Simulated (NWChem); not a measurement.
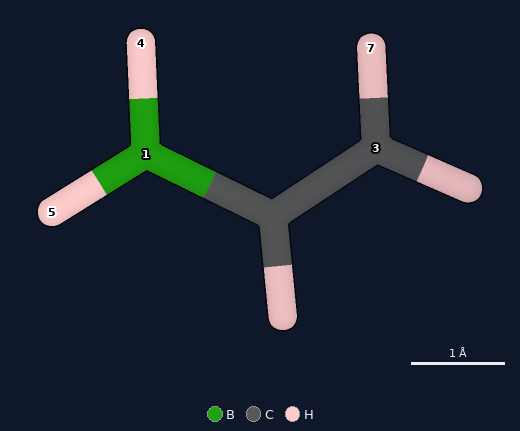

*The input geometry (stick view, seen at a tilt; atoms are numbered from 1 in the order of the input).*

# C2H5B: single-point calculation

System: C2H5B.
Method: B3LYP/jun-cc-pV(D+d)Z, RKS, dispersion D3(0) (NWChem 7.3.0).

**Log**
```
Northwest Computational Chemistry Package (NWChem) 7.3.0
             --------------------------------------------------------

           Job information
           ---------------

    nwchem branch   = 7.3.0
    use scalapack   = T
    input           = work.nw
    prefix          = work.
    data base       = ./work.db
    status          = startup
    nproc           =        1

           Memory information
           ------------------

    heap     =     72089594 doubles =      550.0 Mbytes
    stack    =     72089599 doubles =      550.0 Mbytes
    global   =    144179200 doubles =     1100.0 Mbytes (distinct from heap & stack)
    total    =    288358393 doubles =     2200.0 Mbytes
    verify   = yes
    hardfail = no

           Directory information
           ---------------------

  0 permanent = .
  0 scratch   = .

                                NWChem Input Module
                                -------------------

                                    C2H5B B3LYP
                                    -----------

 Scaling coordinates for geometry "geometry" by  1.889725989
 (inverse scale =  0.529177249)

                             Geometry "geometry" -> ""
                             -------------------------

 Output coordinates in angstroms (scale by  1.889725989 to convert to a.u.)

  No.       Tag          Charge          X              Y              Z
 ---- ---------------- ---------- -------------- -------------- --------------
    1 B                    5.0000    -0.63071000     0.88344000    -0.68694000
    2 C                    6.0000     0.31049000     0.28064000     0.36446000
    3 C                    6.0000     0.44799000    -1.04716000     0.47246000
    4 H                    1.0000    -1.23791000     0.14304000    -1.40784000
    5 H                    1.0000    -0.77431000     2.06544000    -0.80644000
    6 H                    1.0000     0.88589000     0.90664000     1.04426000
    7 H                    1.0000    -0.10421000    -1.71536000    -0.18244000
    8 H                    1.0000     1.10279000    -1.51666000     1.20246000

      Atomic Mass
      -----------

      B                 11.009310
      C                 12.000000
      H                  1.007825

 Effective nuclear repulsion energy (a.u.)      58.0874464161

            Nuclear Dipole moment (a.u.)
            ----------------------------
        X                 Y               Z
 ---------------- ---------------- ----------------
     2.3991583206    -0.5646879199     2.7151960949

            XYZ format geometry
            -------------------
     8
 geometry
 B                    -0.63071000     0.88344000    -0.68694000
 C                     0.31049000     0.28064000     0.36446000
 C                     0.44799000    -1.04716000     0.47246000
 H                    -1.23791000     0.14304000    -1.40784000
 H                    -0.77431000     2.06544000    -0.80644000
 H                     0.88589000     0.90664000     1.04426000
 H                    -0.10421000    -1.71536000    -0.18244000
 H                     1.10279000    -1.51666000     1.20246000

 ==============================================================================
                                internuclear distances
 ------------------------------------------------------------------------------
       center one      |      center two      | atomic units |  angstroms
 ------------------------------------------------------------------------------
    2 C                |   1 B                |     2.89977  |     1.53449
    3 C                |   2 C                |     2.53084  |     1.33926
    4 H                |   1 B                |     2.26498  |     1.19857
    5 H                |   1 B                |     2.26138  |     1.19667
    6 H                |   2 C                |     2.05719  |     1.08862
    7 H                |   3 C                |     2.05304  |     1.08642
    8 H                |   3 C                |     2.05459  |     1.08724
 ------------------------------------------------------------------------------
                         number of included internuclear distances:          7
 ==============================================================================

 ==============================================================================
                                 internuclear angles
 ------------------------------------------------------------------------------
        center 1       |       center 2       |       center 3       |  degrees
 ------------------------------------------------------------------------------
    2 C                |   1 B                |   4 H                |   118.70
    2 C                |   1 B                |   5 H                |   122.01
    4 H                |   1 B                |   5 H                |   119.29
    1 B                |   2 C                |   3 C                |   120.51
    1 B                |   2 C                |   6 H                |   121.75
    3 C                |   2 C                |   6 H                |   117.74
    2 C                |   3 C                |   7 H                |   120.60
    2 C                |   3 C                |   8 H                |   122.96
    7 H                |   3 C                |   8 H                |   116.44
 ------------------------------------------------------------------------------
                            number of included internuclear angles:          9
 ==============================================================================

                      Basis "ao basis" -> "" (spherical)
                      -----
  [basis functions not shown]

 Summary of "ao basis" -> "" (spherical)
 ------------------------------------------------------------------------------
       Tag                 Description            Shells   Functions and Types
 ---------------- ------------------------------  ------  ---------------------
 B                      jun-cc-pV(D+d)Z              8       18   4s3p1d
 C                      jun-cc-pV(D+d)Z              8       18   4s3p1d
 H                      jun-cc-pV(D+d)Z              3        5   2s1p

                                 NWChem DFT Module
                                 -----------------

                                    C2H5B B3LYP

  Caching 1-el integrals
   Time after variat. SCF:      0.2

     ---------------------------------------------
      Total Density - Mulliken Population Analysis
     ---------------------------------------------

    Atom       Charge   Shell Charges
 -----------   ------   -------------------------------------------------------
    1 B    5     4.90   2.00  0.70  0.44  0.01  1.28  0.39  0.01  0.06
    2 C    6     6.18   2.00  0.75  0.50 -0.07  2.05  0.91 -0.01  0.05
    3 C    6     6.17   2.00  0.74  0.47  0.15  1.85  0.87  0.03  0.05
    4 H    1     1.05   0.73  0.31  0.01
    5 H    1     1.06   0.73  0.31  0.01
    6 H    1     0.90   0.68  0.19  0.03
    7 H    1     0.88   0.68  0.17  0.03
    8 H    1     0.87   0.68  0.16  0.03
   Time prior to 1st pass:      0.2

           Memory utilization after 1st SCF pass:
           Heap Space remaining (MW):       37.19            37191986
          Stack Space remaining (MW):       72.09            72088956

   convergence    iter        energy       DeltaE   RMS-Dens  Diis-err    time
 ---------------- ----- ----------------- --------- --------- ---------  ------
 d= 0,ls=0.0,diis     1   -104.0045177542 -1.62D+02  8.67D-03  2.34D-01     1.3
 d= 0,ls=0.0,diis     2   -104.0241920006 -1.97D-02  3.85D-03  8.58D-02     2.4
 d= 0,ls=0.0,diis     3   -104.0264695738 -2.28D-03  1.98D-03  6.86D-02     3.6
 d= 0,ls=0.0,diis     4   -104.0357142549 -9.24D-03  3.88D-04  1.20D-03     4.7
 d= 0,ls=0.0,diis     5   -104.0358998987 -1.86D-04  9.41D-05  9.48D-05     5.7
  Resetting Diis
 d= 0,ls=0.0,diis     6   -104.0359143264 -1.44D-05  2.05D-05  3.36D-06     6.8
 d= 0,ls=0.0,diis     7   -104.0359148302 -5.04D-07  9.03D-06  1.64D-07     7.9
 d= 0,ls=0.0,diis     8   -104.0359148293  8.90D-10  4.62D-06  1.68D-07     8.9

         Total DFT energy =     -104.035914829295
      One electron energy =     -252.755550980647
           Coulomb energy =      107.367572002196
    Exchange-Corr. energy =      -16.733037803393
 Nuclear repulsion energy =       58.087446416132

    Dispersion correction =       -0.002344463582

 Numeric. integr. density =       21.999999444918

     Total iterative time =      8.7s

     ---------------------------------------------
      Total Density - Mulliken Population Analysis
     ---------------------------------------------

    Atom       Charge   Shell Charges
 -----------   ------   -------------------------------------------------------
    1 B    5     4.97   2.02  0.62  0.35  0.02  1.51  0.40  0.00  0.06
    2 C    6     5.91   2.01  0.67  0.45 -0.07  2.08  0.72  0.00  0.05
    3 C    6     6.22   2.01  0.69  0.42  0.21  2.03  0.79  0.02  0.05
    4 H    1     1.04   0.76  0.27  0.01
    5 H    1     1.04   0.76  0.27  0.01
    6 H    1     0.98   0.76  0.19  0.03
    7 H    1     0.92   0.75  0.13  0.03
    8 H    1     0.92   0.76  0.13  0.03

     -------------------------------------------
      Total Density - Lowdin Population Analysis
     -------------------------------------------

    Atom       Charge   Shell Charges
 -----------   ------   -------------------------------------------------------
    1 B    5     5.03   1.87  0.54  0.30  0.07  1.35  0.64  0.06  0.20
    2 C    6     6.21   1.87  0.57  0.35  0.09  1.85  1.14  0.18  0.16
    3 C    6     6.07   1.87  0.58  0.35  0.09  1.78  1.07  0.16  0.15
    4 H    1     0.97   0.62  0.32  0.04
    5 H    1     0.98   0.62  0.32  0.04
    6 H    1     0.91   0.60  0.23  0.08
    7 H    1     0.91   0.60  0.23  0.08
    8 H    1     0.92   0.61  0.23  0.08

 Task  times  cpu:        8.9s     wall:        8.9s
 Total times  cpu:        8.9s     wall:        8.9s
```

This output came from the following input.

**Input**
```
start work
title "C2H5B B3LYP"
memory total 2200 mb
charge 0

geometry noautosym nocenter noautoz
  B       -0.630710       0.883440      -0.686940
  C        0.310490       0.280640       0.364460
  C        0.447990      -1.047160       0.472460
  H       -1.237910       0.143040      -1.407840
  H       -0.774310       2.065440      -0.806440
  H        0.885890       0.906640       1.044260
  H       -0.104210      -1.715360      -0.182440
  H        1.102790      -1.516660       1.202460
end

basis spherical bse
  B library "jun-cc-pV(D+d)Z"
  C library "jun-cc-pV(D+d)Z"
  H library "jun-cc-pV(D+d)Z"
end

dft
  xc b3lyp
  disp vdw 3
  grid fine
  convergence energy 1e-08
  maxiter 100
  mulliken
  print low
end

task dft energy
```

Command:
```bash
nwchem work.nw > work.out
```

**Summary**

```csv
quantity,value
outcome,converged
total energy,−104.035915 hartree
dispersion energy,−0.002344 hartree
hardware,"1 thread of Intel Xeon (Granite Rapids), 16 GiB of memory available, shared host"
wall time,9.6 s
peak memory,0.12 GiB
```
